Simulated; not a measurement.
**Run report: Yb, single-point calculation**

The run: single-point calculation of Yb (Fm-3m, 1 atom in the cell). Method and program: DFT, PBE, PAW with the program's default frozen-core files, scalar-relativistic, no spin polarisation.

Its volume is 0.78 times that of the source entry. It belongs to a series of runs on one base structure; here: volume scaled by 0.783, to set the pressure. Figures and captions count atoms from 1; the log counts them from 0 in places.

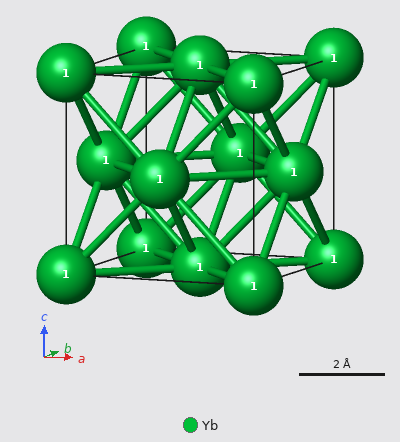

The input geometry (ball-and-stick view of the cell 4 times as large as that of the calculation, set on its symmetry axes, seen slightly off an axis; atoms are numbered from 1 in the order of the input). An atom can appear more than once, as a periodic image. Near neighbours in the periodic cell (some may lie outside the picture): Yb has 12 Yb at 3.41 Å.

### The input
```yaml
crystal:
  lattice:
    - [0.0, 2.4085768675, 2.4085768675]
    - [2.4085768675, 0.0, 2.4085768675]
    - [2.4085768675, 2.4085768675, 0.0]
  atoms:
    - { symbol: Yb, position: [0.0, 0.0, 0.0] }
kpoints:
  mp_grid: { grid: [14, 14, 14] }
scf:
  occupations: { method: fermi_dirac, width: 0.1 }
hamiltonian:
  xc: pbe
  pseudopotentials: { kind: paw }
output:
  forces: true
  stress: true
  eigenvalues: true
```

Command:
```bash
dft run input.yaml --threads 2 --pin off --max-ram 7168MiB --backend cpu --events-out ev --progress --plain --runs-dir out
```

### Output
```
Engine: dft, aarch64-unknown-linux-gnu
Pseudopotentials: kind: paw
Pseudopotential: Yb, paw, valence charge 24, recommended cutoff 420 eV (normal), Yb.paw
Functional definition: PBE
  parameter kappa = 0.804
  parameter beta = 0.06672455060314922
  exchange = pbe_x(kappa = kappa, mu = beta*pi^2/3)
  correlation = pbe_c(beta = beta)
Crystal: 1 atoms, lattice volume = 27.945 Å³
Basis set: ecut = 420 eV, 537 PW (Γ), exchange–correlation on 48×48×48 points (8 copies of the dense FFT grid, shifted against one another)
Bands: 16, of which v1, the nominal top of the filled ones, is band 12 counted from 1 (11 counted from 0)
Symmetry: 48 space group operations
Space group: Fm-3m (ITA 225), of the structure as read, at distance tolerance 3.0e-5 Å
k-points: 104 of 2744
Non-local potential: Yb, projectors of the file, l = 0: 3, l = 1: 2, l = 2: 2, l = 3: 3
PAW form: soft (Blöchl's): semilocal exchange-correlation on the pseudo side does not see the compensation charge
PAW one-centre angular grid: Yb, 590 points (default); XC on 64 Gauss nodes
Initial density: superposition of atomic densities (neutral atoms: chi_scale 0, normalization atom), corrected by the library's trained network
Initial wavefunctions: pseudopotential atomic-orbital guess
Functional: x = pbe(κ = 0.804, μ = 0.2195149727645171), c = pbe(β = 0.06672455060314922)
SCF iter   1: F=—  HF=-13794.920850 eV  |F-HF|=—  |Δ(HF+E_count)|=         —  Δρ=1.38e-3  dr2=2.61e-4  ethr=1.77e-3  ⟨swp⟩=5.6  Hψ=8822  notcnv=0
preconditioner: auto → Kerker (q_TF=auto, 2.660 Å⁻¹)  [metal: Δε(μ)=0.047 eV  Ē_g=10.461 eV  σ=0.100 eV  W_gap=0.12  n_scr=14 (ndim 8)  ℏωp=32.9 eV  f_vac=0.000  D(μ)=1.82/eV (n_scr^D=14)]
SCF iter   2: F=—  HF=-13794.917956 eV  |F-HF|=—  |Δ(HF+E_count)|=   2.89e-3  Δρ=8.45e-4  dr2=1.44e-4  ethr=1.09e-6  ⟨swp⟩=3.4  Hψ=4317  notcnv=0
SCF iter   3: F=—  HF=-13794.917436 eV  |F-HF|=—  |Δ(HF+E_count)|=   5.20e-4  Δρ=4.14e-4  dr2=5.86e-5  ethr=6.00e-7  ⟨swp⟩=2.0  Hψ=2377  notcnv=0
SCF iter   4: F=—  HF=-13794.917441 eV  |F-HF|=—  |Δ(HF+E_count)|=   5.31e-6  Δρ=1.61e-4  dr2=1.11e-5  ethr=2.44e-7  ⟨swp⟩=1.6  Hψ=2346  notcnv=0
SCF iter   5: F=—  HF=-13794.917441 eV  |F-HF|=—  |Δ(HF+E_count)|=   1.21e-7  Δρ=6.15e-5  dr2=1.36e-6  ethr=4.61e-8  ⟨swp⟩=1.4  Hψ=1828  notcnv=0
SCF iter   6: F=—  HF=-13794.917441 eV  |F-HF|=—  |Δ(HF+E_count)|=   8.09e-9  Δρ=8.29e-6  dr2=1.55e-8  ethr=4.17e-10  ⟨swp⟩=5.2  Hψ=9306  notcnv=0
SCF iter   7: F=-13794.917441 eV  HF=-13794.917441 eV  |F-HF|=9.77e-9  |Δ(HF+E_count)|=   9.69e-8  Δρ=3.18e-6  dr2=1.83e-9  ethr=6.48e-11  ⟨swp⟩=5.7  Hψ=7687  notcnv=0
SCF 1 converged in 7 iterations: F = -13794.917441 eV  dr2 = 1.83e-9
  greatest PAW one-centre occupation: 0.997 electrons in one spin orbital (limit 2), on the Yb atom at site 0 (counted from 0), in its partial waves of l = 0
```

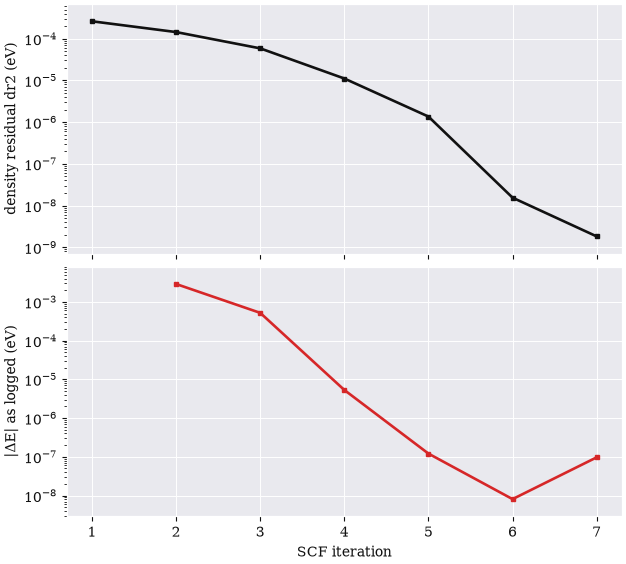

Convergence of the self-consistent field: density residual dr2 and size of the energy change against the SCF iteration. The residual falls at every step.

```
SCF converged after 7 iterations
Free energy (F): -13794.917441 eV
Harris-Foulkes:  -13794.917441 eV  (|F-HF|=9.77e-9)
Internal energy: -13794.837988 eV  (E = F + TS)
E sigma→0 (E₀):  -13794.877715 eV
Entropy (-TS):   -0.079453 eV (-79.453 meV/atom)
Fermi energy:    14.108723 eV
--- Per-component energies (eV) ---
  E_band       = 81.057036
  E_kinetic    = 360.935740
  E_local      = -5731.644508  (includes V_loc(G=0)·N_el)
  E_nonlocal   = 541.711211
  E_hartree    = 2496.641003
  E_xc         = -165.914243
  E_vxc        = -206.818312  (∫ρ·V_xc dr)
  E_paw        = -7349.449682  (= ΣΔE_a)
  E_vpaw       = 123.594746  (= ΣTr[D̂ρ^β])
  E_aug_tail   = 0.000003  (compensation charges beyond the density's cutoff)
  E_ewald      = -3947.117513
  E_smearing   = -0.079453  (= −TS)
  E_closure    = -0.000000  (closes the sum)
  Σ components = -13794.917441   (vs F -13794.917441, Δ=0.00e0)
--- Forces (eV/Å), atoms counted from 1 ---
  atom   1  Yb    -0.00000000     0.00000000    -0.00000000
  max |Σ_I F_I| component: 5.26e-31 eV/Å
--- Stress (GPa, compression-positive) ---
        6.942372      -0.000000       0.000000
       -0.000000       6.942372      -0.000000
        0.000000      -0.000000       6.942372
  P = ⅓ Tr σ = 6.9424 GPa (69.424 kbar)
--- Band table (eV; the first three rows and the last of 104) ---
  k-point 0: bands = ["-37.4288", "-9.4110", "-9.4110", "-9.4110", "8.4525", "13.3784", "13.5206", "13.5206", "13.5206", "13.6770", "13.6770", "13.6770", "17.2185", "17.2185", "17.2185", "19.9657"]
  k-point 1: bands = ["-37.4262", "-9.4517", "-9.4159", "-9.4159", "8.6090", "13.3793", "13.5170", "13.5249", "13.5249", "13.6658", "13.6658", "13.6773", "17.0290", "17.3012", "17.3012", "19.8619"]
  k-point 2: bands = ["-37.4190", "-9.5640", "-9.4298", "-9.4298", "9.0585", "13.3835", "13.5071", "13.5372", "13.5372", "13.6379", "13.6379", "13.6781", "16.5704", "17.4871", "17.4871", "19.6738"]
  k-point 103: bands = ["-37.3592", "-9.9562", "-9.8579", "-9.6931", "13.3201", "13.4776", "13.5157", "13.5207", "13.5621", "13.5726", "13.6230", "13.9202", "14.8222", "15.4901", "17.9803", "22.6599"]
```

### Key numbers

- outcome: converged
- space group (tolerance 0.01 Å): Fm-3m (225)
- electrons treated: 24
- free energy: −13794.9174 eV
- Fermi energy: 14.109 eV
- pressure: 6.94 GPa
- largest force (length of the vector): under 0.001 eV/Å
- hardware: 2 threads of Arm Neoverse V2, 112 GiB of memory available, shared host
- wall time: 1.3 s (CPU time 2.4 s)
- peak memory: 0.32 GiB

### Notes

The cell is under a pressure of 6.9 GPa at this level, so it is not at its equilibrium volume.
